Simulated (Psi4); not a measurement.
# CH5FOSn (SMILES C[O][SnH2][F]) at SCAN/def2-TZVP (density fitting, core potential, sweep point 6)

What is the vertical singlet–triplet gap of CH5FOSn at SCAN/def2-TZVP (density fitting, core potential, sweep point 6)? Input form: a Python script.

Program for the calculation: Psi4 1.11.

4 further runs of the same task are left out: 4 set aside as unsound or not needed. Runs told in other sessions of the task aren't counted.

### 1 The system as given

CH5FOSn has 9 atoms, charge 0, and is taken as a singlet. As SMILES, `C[O][SnH2][F]`. The coordinates come from a PBE0-D4/def2-TZVP relaxation. This is one conformer, not always the lowest.

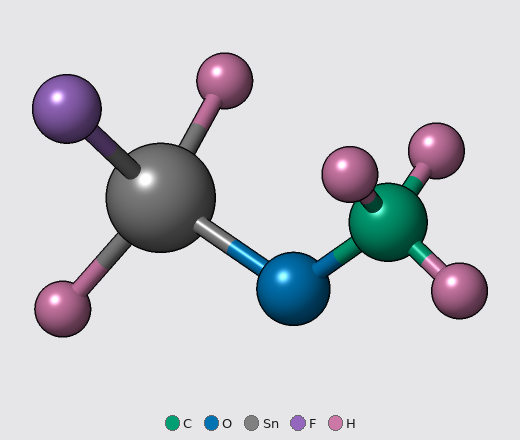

The structure, seen from a chosen angle (carbon teal, oxygen blue, tin grey, fluorine purple, hydrogen pink).

### 2 The energy at SCAN/def2-TZVP (density fitting, core potential, sweep point 6)

The input, job.py:

```python
import psi4

psi4.set_memory('1600 MB')
psi4.set_num_threads(1)
psi4.core.set_output_file('ch5fosn.out', False)

mol = psi4.geometry("""
0 1
C      0.518500     1.372900     0.070100
O      0.868000     0.081800    -0.373800
Sn    -0.399500    -1.388400    -0.243800
F     -0.697400    -1.629400     1.640500
H      1.313300     2.060500    -0.231100
H     -0.420600     1.731700    -0.373400
H      0.422100     1.418200     1.160900
H     -1.916000    -0.924300    -0.859900
H      0.399900    -2.769100    -0.806400
symmetry c1
""")

psi4.set_options({
    'basis': 'def2-TZVP',
    'puream': True,
    'scf_type': 'df',
    'dft_radial_points': 99,
    'dft_spherical_points': 590,
    'd_convergence': 1e-08,
    'e_convergence': 1e-08,
})

e_tot = psi4.energy('scan')
print(f'total energy {e_tot:.8f} hartree = {e_tot * 27.211386:.5f} eV')
```

Run with:

```console
$ python job.py
```

ch5fosn.out:

```text
[...]
    !!!  WARNING: ECP capability is in beta. Please check occupations closely.  !!!
[...]
  Running in c1 symmetry.
[...]
  Nuclear repulsion =  216.838885092592193
[...]
  Multiplicity = 1
[...]
  Nalpha       = 25
  Nbeta        = 25
[...]
    Number of basis functions: 173
[...]
 WARNING: Atomic UHF is not converging! Try casting from a smaller basis or call Rob at CCMST.
   -------------------------
[...]
   @DF-RKS iter   1:  -430.09185405014836   -1.26159e+00   6.32951e-03 ADIIS/DIIS
[...]
   @DF-RKS iter  13:  -430.58039550860423   -9.03810e-12   3.76147e-09 DIIS
[...]
    Orbital Energies [Eh]
    ---------------------
    Doubly Occupied:
       1A    -24.432205     2A    -18.942988     3A    -10.078443
       4A     -5.078641     5A     -3.413746     6A     -3.412145
       7A     -3.410934     8A     -1.098231     9A     -1.016767
      10A     -0.993955    11A     -0.990112    12A     -0.989262
      13A     -0.979156    14A     -0.933326    15A     -0.637642
      16A     -0.505588    17A     -0.417010    18A     -0.413233
      19A     -0.404625    20A     -0.362252    21A     -0.356458
      22A     -0.335794    23A     -0.313220    24A     -0.269535
      25A     -0.249329
[...]
  @DF-RKS Final Energy:  -430.58039550860423
   => Energetics <=
    Nuclear Repulsion Energy =            216.8388850925921929
    One-Electron Energy =               -1106.3683541030836750
    Two-Electron Energy =                 503.4314002668522789
    DFT Exchange-Correlation Energy =     -44.4823267649649736
    Empirical Dispersion Energy =           0.0000000000000000
    VV10 Nonlocal Energy =                  0.0000000000000000
    Total Energy =                       -430.5803955086042265
[...]
 Multipole Moments:
 ------------------------------------------------------------------------------------
     Multipole            Electronic (a.u.)      Nuclear  (a.u.)        Total (a.u.)
 ------------------------------------------------------------------------------------
 L = 1.  Multiply by 2.5417464519 to convert [e a0] to [Debye]
 Dipole X            :        -13.1332255           12.8185222           -0.3147033
 Dipole Y            :        -32.0203541           32.1197416            0.0993875
 Dipole Z            :        -14.0268952           13.1864052           -0.8404900
 Magnitude           :                                                    0.9029615
[...]
```

The script printed:

```text
total energy -430.58039551 hartree = -11716.68935 eV
```

It took 63 s on 1 thread of Intel Xeon 6975P-C (Granite Rapids), shared host; peak memory 1.2 GiB.

### 3 The triplet, same level

job.py: that of step 2 with these lines changed.

```diff
@@ -4,6 +4,6 @@
 psi4.set_num_threads(1)
-psi4.core.set_output_file('ch5fosn.out', False)
+psi4.set_output_file('psi4.out', False)
 
-mol = psi4.geometry("""
-0 1
+m = psi4.geometry("""
+0 3
 C      0.518500     1.372900     0.070100
@@ -21,3 +21,3 @@
 psi4.set_options({
-    'basis': 'def2-TZVP',
+    'reference': 'uks',
     'puream': True,
@@ -28,5 +28,6 @@
     'e_convergence': 1e-08,
+    'maxiter': 100,
 })
 
-e_tot = psi4.energy('scan')
-print(f'total energy {e_tot:.8f} hartree = {e_tot * 27.211386:.5f} eV')
+E = psi4.energy('scan/def2-TZVP', molecule=m)
+print('E =', round(E, 9))
```

Run with:

```console
$ python job.py
```

psi4.out:

```text
[...]
    !!!  WARNING: ECP capability is in beta. Please check occupations closely.  !!!
[...]
  Running in c1 symmetry.
[...]
  Nuclear repulsion =  216.838885092592193
[...]
  Multiplicity = 3
[...]
  Nalpha       = 26
  Nbeta        = 24
[...]
    Number of basis functions: 173
[...]
 WARNING: Atomic UHF is not converging! Try casting from a smaller basis or call Rob at CCMST.
   -------------------------
[...]
   @DF-UKS iter   1:  -429.89396180139551   -1.06370e+00   6.19993e-03 ADIIS/DIIS
[...]
   @DF-UKS iter  24:  -430.37855220269074   -5.11591e-12   5.89139e-09 DIIS
[...]
   @S^2 Observed:                2.010937557E+00
[...]
    Orbital Energies [Eh]
    ---------------------
    Alpha Occupied:
       1A    -24.415435     2A    -19.061821     3A    -10.128133
       4A     -5.049070     5A     -3.385457     6A     -3.381958
       7A     -3.379477     8A     -1.082588     9A     -1.076069
      10A     -0.966189    11A     -0.964241    12A     -0.961048
      13A     -0.959809    14A     -0.946366    15A     -0.698259
      16A     -0.536467    17A     -0.498310    18A     -0.470621
      19A     -0.441777    20A     -0.374943    21A     -0.349709
      22A     -0.345782    23A     -0.342712    24A     -0.319633
      25A     -0.301926    26A     -0.072754
    Alpha Virtual:
[...]
  @DF-UKS Final Energy:  -430.37855220269074
   => Energetics <=
    Nuclear Repulsion Energy =            216.8388850925921929
    One-Electron Energy =               -1105.7883885083704172
    Two-Electron Energy =                 503.0063698566553967
    DFT Exchange-Correlation Energy =     -44.4354186435678358
    Empirical Dispersion Energy =           0.0000000000000000
    VV10 Nonlocal Energy =                  0.0000000000000000
    Total Energy =                       -430.3785522026907415
  UHF NO Occupations:
  HONO-2 :   24  A 1.9973105
  HONO-1 :   25  A 1.0000000
[...]
 Multipole Moments:
 ------------------------------------------------------------------------------------
     Multipole            Electronic (a.u.)      Nuclear  (a.u.)        Total (a.u.)
 ------------------------------------------------------------------------------------
 L = 1.  Multiply by 2.5417464519 to convert [e a0] to [Debye]
 Dipole X            :        -12.4600139           12.8185222            0.3585083
 Dipole Y            :        -30.5767161           32.1197416            1.5430256
 Dipole Z            :        -13.7816412           13.1864052           -0.5952360
 Magnitude           :                                                    1.6922653
[...]
```

The script printed:

```text
E = -430.378552203
```

Run time: 2.6 min. Hardware: 1 thread of Intel Xeon 6975P-C (Granite Rapids), shared host; peak memory 1.3 GiB.

### 4 Results

Level: SCAN/def2-TZVP (density fitting, core potential, sweep point 6).

| quantity | value |
| --- | --- |
| singlet: total energy | -430.58040 Eh |
| singlet: dipole moment | 2.30 D |
| singlet: HOMO energy | -6.78 eV |
| singlet: LUMO energy | -1.24 eV |
| singlet: HOMO–LUMO gap | 5.54 eV |
| triplet: total energy | -430.37855 Eh |
| triplet: dipole moment | 4.30 D |
| triplet: HOMO energy (highest over α and β) | -1.98 eV |
| triplet: ⟨S²⟩ | 2.011 |
| vertical energy of the triplet above the singlet | 5.492 eV |

What this shows: At this shape the triplet lies 5.49 eV (530 kJ/mol) above the singlet.
